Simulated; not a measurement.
Single-point calculation of C3H6S

The run: single-point calculation of C3H6S, SMILES CC1CS1. Method and program: CCSD/6-31G*, RHF.

The geometry comes from this level: PBE0-D4/def2-TZVP.

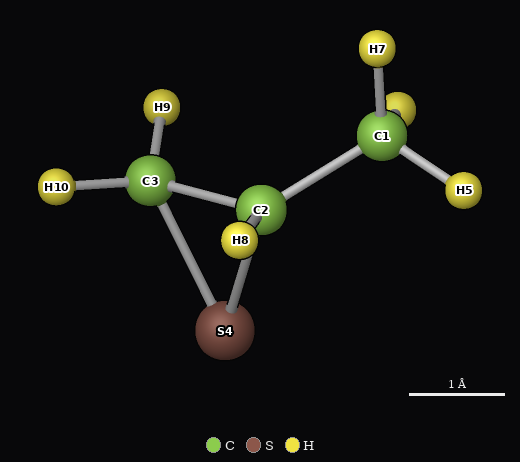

Figure 1. The structure as given in the input (ball-and-stick view, seen at an oblique angle; atoms are numbered from 1 in the order of the input).

Input:
```yaml
crystal:
  periodic: [false, false, false]
  atoms:
    - {symbol: C, position_ang: [-0.771860, 0.975470, 0.157190]}
    - {symbol: C, position_ang: [0.084710, -0.040410, -0.537730]}
    - {symbol: C, position_ang: [0.907840, -0.984260, 0.246900]}
    - {symbol: S, position_ang: [-0.485520, -1.759240, -0.597550]}
    - {symbol: H, position_ang: [-1.605710, 1.286790, -0.474650]}
    - {symbol: H, position_ang: [-1.181030, 0.564280, 1.081900]}
    - {symbol: H, position_ang: [-0.181470, 1.864830, 0.400890]}
    - {symbol: H, position_ang: [0.518080, 0.286930, -1.478850]}
    - {symbol: H, position_ang: [0.825740, -0.939040, 1.328110]}
    - {symbol: H, position_ang: [1.889220, -1.255360, -0.126220]}
basis:
  gaussian: {orbitals: 6-31G_st_-spherical.json}
correlation: {method: ccsd, frozen_orbitals: {C: 1, H: 0, S: 5}}
accuracy: high
scf: {omitted_lower_state_checks: [cluster_reference, increment]}
```

Run on 1 thread of Intel Xeon (Sapphire Rapids), 16 GiB of memory available, shared host.

Run as:
```bash
dft run input.yaml --threads 1 --pin off --max-ram 3480MiB --events-out events.jsonl --progress --plain --runs-dir runs
```

Log:
```
Functional definition: HF
  name "HF"
  exchange = exact_x
  correlation = 0
these checks for a lower state are left out or cut short: cluster_reference, increment
1776 factors; integrals over basis functions are off by at most 3.8e-9 eV
mean field evaluation 1: about -14000.9959 eV, gradient 2.1e1 eV
mean field evaluation 2: about -14000.9991 eV, gradient 2.1e1 eV
mean field evaluation 4: about -14002.5071 eV, gradient 2.0e0 eV
mean field evaluation 8: about -14002.5210 eV, gradient 1.1e-4 eV
mean field -14002.52103510 eV, -514.5831567902 hartree, gradient 2.2e-8 eV, S^2 0.000000; 0 other end points of the search recorded, 0 dependent functions left out
8 core orbitals not correlated: weight in the atoms' cores, before any rotation towards them, 1.000 or more for the frozen orbitals, at most 0.000 for the correlated occupied ones
reference -14002.52103510 eV, -514.5831567902 hartree; 12, 12 occupied and 52, 52 virtual orbitals, 1776 factors
second order -13.90479533 eV of doubles, -0.00000000 eV of singles
cycle   1  -14.60159080 eV  change   -7.0e-1 eV  update   8.3e-2
cycle   2  -15.02503789 eV  change   -4.2e-1 eV  update   2.5e-2
cycle   3  -15.09625523 eV  change   -7.1e-2 eV  update   9.3e-3
cycle   4  -15.09823586 eV  change   -2.0e-3 eV  update   2.2e-3
cycle   5  -15.09921634 eV  change   -9.8e-4 eV  update   6.5e-4
cycle   6  -15.09916978 eV  change    4.7e-5 eV  update   1.6e-4
cycle   7  -15.09916097 eV  change    8.8e-6 eV  update   4.8e-5
cycle   8  -15.09917353 eV  change   -1.3e-5 eV  update   1.8e-5
cycle   9  -15.09917184 eV  change    1.7e-6 eV  update   6.9e-6
cycle  10  -15.09916929 eV  change    2.6e-6 eV  update   2.9e-6
cycle  11  -15.09917096 eV  change   -1.7e-6 eV  update   1.3e-6
cycle  12  -15.09917103 eV  change   -6.0e-8 eV  update   5.2e-7
cycle  13  -15.09917127 eV  change   -2.4e-7 eV  update   2.0e-7
cycle  14  -15.09917123 eV  change    4.4e-8 eV  update   8.0e-8
cycle  15  -15.09917119 eV  change    3.6e-8 eV  update   4.2e-8
cycle  16  -15.09917119 eV  change  -4.7e-10 eV  update   2.7e-8
cycle  17  -15.09917103 eV  change    1.6e-7 eV  update   1.3e-7
cycle  18  -15.09917102 eV  change    6.7e-9 eV  update   3.2e-8
cycle  19  -15.09917100 eV  change    1.7e-8 eV  update   8.5e-9
cycle  20  -15.09917100 eV  change   7.2e-10 eV  update   2.6e-9
Total energy: -14017.62020610 eV, -515.1380410899 hartree
Checks for a lower state left out: cluster_reference, increment
```

Results in brief:

| quantity | value |
| --- | --- |
| outcome | converged |
| total energy | −515.138041 hartree |
| SCF energy | −514.583157 hartree |
| MP2 energy | −515.094149 hartree |
| CCSD energy | −515.138041 hartree |
| correlation energy | −0.554884 hartree |
| basis functions | 72 |
| T1 diagnostic | 0.009 |
| SCF solution under orbital rotations | stable |
| wall time | 6 s |
| peak memory | 0.36 GiB |
